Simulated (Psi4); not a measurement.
Run report: AgH, single-point calculation

The run: single-point calculation of AgH, SMILES [AgH]. Method and program: r2SCAN/STO-6G, RKS, dispersion D3(BJ)+ATM, sfX2C (Psi4 1.11).

The run did not end well.

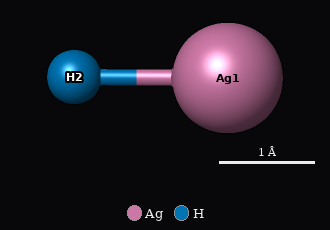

**Figure 1.** The input geometry (ball-and-stick view, seen on its broad side; atoms are numbered from 1 in the order of the input). Sticks mark near contacts. Bond lengths as drawn: Ag–H 1.62 Å.

### What the run reported

| quantity | value |
| --- | --- |
| outcome | not converged |
| hardware | 1 thread of Intel Xeon (Sapphire Rapids), 16 GiB of memory available, shared host |
| wall time | 14 s |
| peak memory | 0.27 GiB |

### Diagnosis

The run did not converge: “Could not converge SCF iterations in 100 iterations.” Its last values are not results. The record of the run, not the program, notes: occupations held by overlap or a lasting level shift; may not be the lowest state.

### The input (calc.dat)
```
memory 1.6 GB

molecule mol {
  0 1
  Ag     0.00000000     0.00000000     0.00000000
  H      0.00000000     0.00000000     3.05776584
  units au
}

set basis STO-6G
set scf_type pk
set d_convergence 1e-06
set maxiter 100
set mom_start 5
set relativistic x2c

e_tot = energy('r2scan-d3bjatm')
```

Launched with:
```bash
psi4 -n 1 calc.dat calc.out
```

### The program's output
```
Psi4 1.11 release

Relativistic analytic gradients are not implemented yet, re-routing to finite differences.

   => Loading Basis Set <=

    Name: STO-6G
    Role: ORBITAL
    Keyword: BASIS

   => R2SCAN-D3(BJ)ATM: Empirical Dispersion <=

        s6 =       1.000000
        s8 =       0.789813
        a1 =       0.494840
        a2 =       5.730837
        s9 =       1.000000

         ---------------------------------------------------------
                                   SCF
                              RKS Reference
                        1 Threads,   1525 MiB Core
         ---------------------------------------------------------

  ==> Geometry <==

    Molecular point group: c2v
    Full point group: C_inf_v

    Geometry (in Bohr), charge = 0, multiplicity = 1:

       Center              X                  Y                   Z               Mass
    ------------   -----------------  -----------------  -----------------  -----------------
         AG           0.000000000000     0.000000000000    -0.028557220511   106.905091600000
         H            0.000000000000     0.000000000000     3.029208619489     1.007825032230

  Running in c2v symmetry.

  Rotational constants: A = ************  B =      6.44875  C =      6.44875 [cm^-1]
  Rotational constants: A = ************  B = 193328.72383  C = 193328.72383 [MHz]
  Nuclear repulsion =   15.370699543167111

  Charge       = 0
  Multiplicity = 1
  Electrons    = 48
  Nalpha       = 24
  Nbeta        = 24

  ==> Algorithm <==

  SCF Algorithm Type is PK.
  DIIS enabled.
  MOM enabled.
  Fractional occupation disabled.
  Guess Type is SAD.
  Energy threshold   = 1.00e-06
  Density threshold  = 1.00e-06
  Integral threshold = 1.00e-12

  ==> Primary Basis <==

  Basis Set: STO-6G
    Blend: STO-6G
    Number of shells: 12
    Number of basis functions: 28
    Number of Cartesian functions: 30
    Spherical Harmonics?: true
    Max angular momentum: 2

  ==> DFT Potential <==

   => LibXC <=

    Version 7.1.2

   => Composite Functional: R2SCAN-D3BJATM <=

    r2SCAN Meta-GGA XC Functional  (0.1021/acs.jpclett.0c02405)

    Deriv               =              1
    GGA                 =           TRUE
    Meta                =           TRUE

    Exchange Hybrid     =          FALSE
    MP2 Hybrid          =          FALSE

   => Exchange Functionals <=

    1.0000   XC_MGGA_X_R2SCAN

   => Correlation Functionals <=

    1.0000   XC_MGGA_C_R2SCAN

   => LibXC Density Thresholds  <==

    XC_MGGA_C_R2SCAN:  1.00E-15
    XC_MGGA_X_R2SCAN:  1.00E-11

   => Molecular Quadrature <=

    Radial Scheme          =       TREUTLER
    Pruning Scheme         =           NONE
    Nuclear Scheme         =       TREUTLER

    Blocking Scheme        =         OCTREE
    BS radius alpha        =              1
    Pruning alpha          =              1
    Radial Points          =             75
    Spherical Points       =            302
    Total Points           =          41720
    Total Blocks           =            380
    Max Points             =            253
    Max Functions          =             28
    Weights Tolerance      =       1.00E-15

   => Loading Basis Set <=

    Name: (STO-6G AUX)
    Role: DECON
    Keyword: BASIS_RELATIVISTIC

  ==> Integral Setup <==

  Using in-core PK algorithm.
   Calculation information:
      Number of atoms:                   2
      Number of AO shells:              12
      Number of primitives:             72
      Number of atomic orbitals:        30
      Number of basis functions:        28

      Integral cutoff                 1.00e-12
      Number of threads:                 1

  Performing in-core PK
  Using 165242 doubles for integral storage.
  We computed 3081 shell quartets total.
  Whereas there are 3081 unique shell quartets.

  ==> DiskJK: Disk-Based J/K Matrices <==

    J tasked:                  Yes
    K tasked:                   No
    wK tasked:                  No
    Memory [MiB]:             1084
    Schwarz Cutoff:          1E-12

  Cached 100.0% of DFT collocation blocks in 0.059 [GiB].

 OEINTS: Using relativistic (X2C) overlap, kinetic, and potential integrals.
         ------------------------------------------------------------
         Spin-Free X2C Integrals at the One-Electron Level (SFX2C-1e)
         ------------------------------------------------------------

  ==> X2C Options <==

    Computational Basis: STO-6G
    X2C Basis: (STO-6G AUX)
    The X2C Hamiltonian will be computed in the X2C Basis

    Comparing only 14 out of 84 elements of H_Dirac

    Comparing only 2 out of 12 elements of H_Dirac

    Comparing only 6 out of 36 elements of H_Dirac

    Comparing only 6 out of 36 elements of H_Dirac

    The 1-norm of |H_X2C - H_Dirac| is: 143737.928682642756

    WARNING: The X2C and Dirac Hamiltonians have substatially different eigenvalues!
             This is probably caused by the recontraction of the basis set.

  Minimum eigenvalue in the overlap matrix is 3.0995417384E-01.
  Reciprocal condition number of the overlap matrix is 1.7236577235E-01.
    Using symmetric orthogonalization.

  ==> Pre-Iterations <==

  SCF Guess: Superposition of Atomic Densities via on-the-fly atomic UHF (no occupation information).

   -------------------------
    Irrep   Nso     Nmo
   -------------------------
     A1        14      14
     A2         2       2
     B1         6       6
     B2         6       6
   -------------------------
    Total      28      28
   -------------------------

  ==> Iterations <==

                        Total Energy        Delta E     RMS |[F,P]|

   @RKS iter SAD: -288461.98488337564049   -2.88462e+05   0.00000e+00
    Occupation by irrep:
             A1    A2    B1    B2
    DOCC [    12,    1,    5,    6 ]
    NA   [    12,    1,    5,    6 ]
    NB   [    12,    1,    5,    6 ]

   @RKS iter   1: -288483.41229662607657   -2.14274e+01   2.53092e-02 ADIIS/DIIS
    Occupation by irrep:
             A1    A2    B1    B2
    DOCC [    13,    2,    5,    4 ]
    NA   [    13,    2,    5,    4 ]
    NB   [    13,    2,    5,    4 ]

   @RKS iter   2: -288477.92059029842494    5.49171e+00   9.98814e-02 ADIIS/DIIS
    Occupation by irrep:
             A1    A2    B1    B2
    DOCC [    12,    2,    5,    5 ]
    NA   [    12,    2,    5,    5 ]
    NB   [    12,    2,    5,    5 ]

   @RKS iter   3: -288483.36663991829846   -5.44605e+00   2.08966e-02 ADIIS/DIIS
   @RKS iter   4: -288483.71038949111244   -3.43750e-01   5.14241e-03 ADIIS/DIIS
   @RKS iter   5: -288483.72131278499728   -1.09233e-02   2.35703e-03 ADIIS/DIIS/MOM
   @RKS iter   6: -288483.72423441748833   -2.92163e-03   1.72782e-03 ADIIS/DIIS/MOM
   @RKS iter   7: -288483.72663216199726   -2.39774e-03   2.06289e-03 ADIIS/DIIS/MOM
   @RKS iter   8: -288454.13617241685279    2.95905e+01   5.67582e-02 ADIIS/DIIS/MOM
   @RKS iter   9: -288483.72825706872391   -2.95921e+01   1.09213e-03 ADIIS/DIIS/MOM
   @RKS iter  10: -288483.72820021235384    5.68564e-05   3.92321e-04 ADIIS/DIIS/MOM
   @RKS iter  11: -288483.72793038911186    2.69823e-04   3.85755e-04 ADIIS/DIIS/MOM
   @RKS iter  12: -288483.72790540882852    2.49803e-05   3.87848e-04 ADIIS/DIIS/MOM
[... 78 lines of further cycles ...]
   @RKS iter  91: -288483.72880485747010   -4.07454e-10   2.47506e-05 DIIS/MOM
   @RKS iter  92: -288483.72880485712085    3.49246e-10   2.47508e-05 DIIS/MOM
   @RKS iter  93: -288483.72880485723726   -1.16415e-10   2.47506e-05 DIIS/MOM
   @RKS iter  94: -288483.72880485729547   -5.82077e-11   2.47506e-05 DIIS/MOM
   @RKS iter  95: -288483.72880485741189   -1.16415e-10   2.47506e-05 DIIS/MOM
   @RKS iter  96: -288483.72880485717906    2.32831e-10   2.47506e-05 DIIS/MOM
   @RKS iter  97: -288483.72880485729547   -1.16415e-10   2.47508e-05 DIIS/MOM
   @RKS iter  98: -288483.72880485735368   -5.82077e-11   2.47506e-05 DIIS/MOM
   @RKS iter  99: -288483.72880485729547    5.82077e-11   2.47508e-05 DIIS/MOM
   @RKS iter 100: -288483.72880485752830   -2.32831e-10   2.47507e-05 DIIS/MOM

PsiException: Could not converge SCF iterations in 100 iterations.

  Failed to converge.

psi4.driver.p4util.exceptions.SCFConvergenceError: Could not converge SCF iterations in 100 iterations.

Printing out the relevant lines from the Psithon --> Python processed input file:
    core.set_global_option("SCF_TYPE", "pk")
    core.set_global_option("D_CONVERGENCE", 1e-06)
    core.set_global_option("MAXITER", 100)
    core.set_global_option("MOM_START", 5)
    core.set_global_option("RELATIVISTIC", "x2c")
--> e_tot = energy('r2scan-d3bjatm')

!-------------------------------------------------------!
!                                                       !
!  Could not converge SCF iterations in 100 iterations. !
!                                                       !
!-------------------------------------------------------!

    Psi4 run time: 0:00:12.77
```
